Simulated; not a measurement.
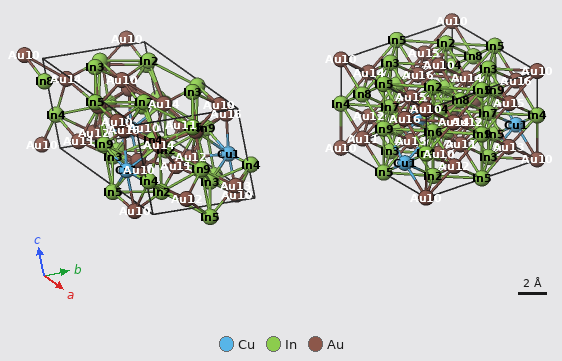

Two geometries of a crystal of In8CuAu7 (a generated structure, set up in P1) (coarse preliminary run), drawn at one scale. One is the start of a relaxation, the other its converged end. Style: ball-and-stick. Shown: the larger cell on standard axes (2 times the calculation's cell), from a free direction.

Method: DFT PBE, scalar-relativistic, plane waves, PAW. Set-up: plane-wave cutoff 420 eV; k-point mesh 2 × 2 × 2; occupations gaussian; smearing width 0.1 eV; mesh shifted by (0.5, 0.5, 0.5); no spin polarisation; cell and atoms relaxed; force threshold 0.04 eV/Å; at most 50 steps.

Q: Which geometry has the lower energy?

A: The left one is the relaxed one. Case: elements placed on the bcc lattice with unlike neighbours. The largest move relative to the cell is that of In8, 2.22 Å along [−2 −1 1]. Largest moves by element: In 2.22 Å, Au 1.65 Å, Cu 0.36 Å. The drawn cell changes as follows: a 10.042 → 11.017 Å (+9.7 %), b 10.042 → 9.363 Å (−6.8 %), c 7.101 → 7.356 Å (+3.6 %), α 90.0° → 107.5°, β 90.0° → 100.1°, γ 90.0° → 89.5°; the volume changes by −0.6 %. Among the contacts that change: In8–In9 3.048 → 6.258 Å, In6–Au15 5.858 → 2.821 Å, In3–Au16 3.042 → 5.504 Å, In4–Au15 3.062 → 5.473 Å. New bonds form, among them: Cu1–Au12 (3.54 → 2.70 Å), Cu1–Au13 (3.55 → 2.67 Å). Among the angles between lasting bonds that change: Cu1–In6–In8 179.7° → 103.4°, In2–Au16–In7 178.4° → 112.5°, Au13–In4–Au14 178.9° → 113.3°. The space group stays P1 (No. 1). Over 32 accepted moves (39 points after the start) the energy falls by 3.228 eV per cell of the calculation. Largest force component: 0.42 eV/Å at the start, 0.029 eV/Å at the end. The pressure goes from −3.48 to −0.09 GPa. The line search rejected the trial steps at points 14, 19, 25, 31, 37 of the run. The SCF was repeated twice at an unchanged geometry on a basis and grid sized afresh for the cell, which shifted the energy by 75.9 meV per cell of the calculation at most. Cost: 8 min on 4 threads of Arm Neoverse V2, with other jobs on the host, peak memory 1.4 GiB.

Limits of the set-up: the k-point mesh is coarse for a cell with partly filled bands.
